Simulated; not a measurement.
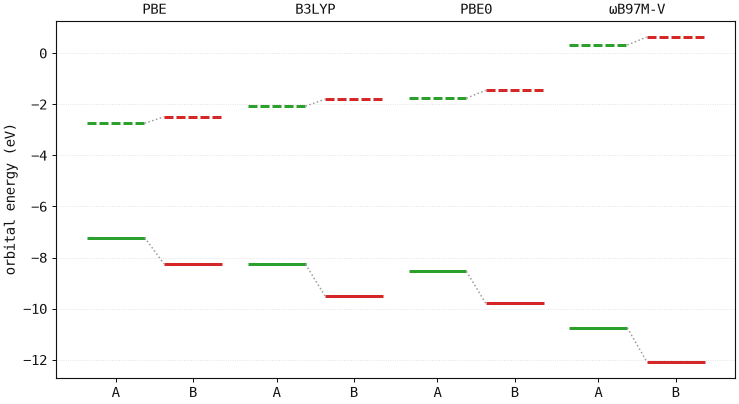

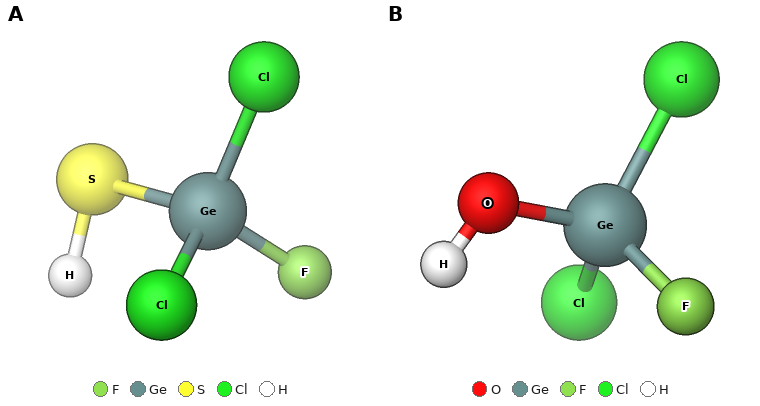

One change: A, GeHSCl₂F (SMILES [F][Ge]([SH])([Cl])[Cl]), becomes B, GeHOCl₂F (SMILES [OH][Ge]([F])([Cl])[Cl]). SH on Ge is replaced by OH. HOMO (solid) and LUMO (dashed) computed in def2-TZVPP at PBE0-D4/def2-TZVP geometries, both minima by their frequencies, gas phase. Empty levels above zero depend strongly on the basis.

Q: What does the change do to HOMO and LUMO?

A: PBE: the HOMO falls by 1.02 eV, the LUMO rises by 0.25 eV, and the separation goes from 4.47 to 5.75 eV. B3LYP: the HOMO falls by 1.23 eV, the LUMO rises by 0.27 eV, and the separation goes from 6.19 to 7.69 eV. PBE0: the HOMO falls by 1.26 eV, the LUMO rises by 0.31 eV, and the separation goes from 6.78 to 8.34 eV. ωB97M-V: the HOMO falls by 1.32 eV, the LUMO rises by 0.31 eV, and the separation goes from 11.07 to 12.70 eV.

Q: Do the functionals agree on the effect?

A: They agree on the direction for both levels; the HOMO shift lies between −1.32 and −1.02 eV and the LUMO shift between 0.25 and 0.31 eV, while the separations themselves differ by up to 6.9 eV between functionals.
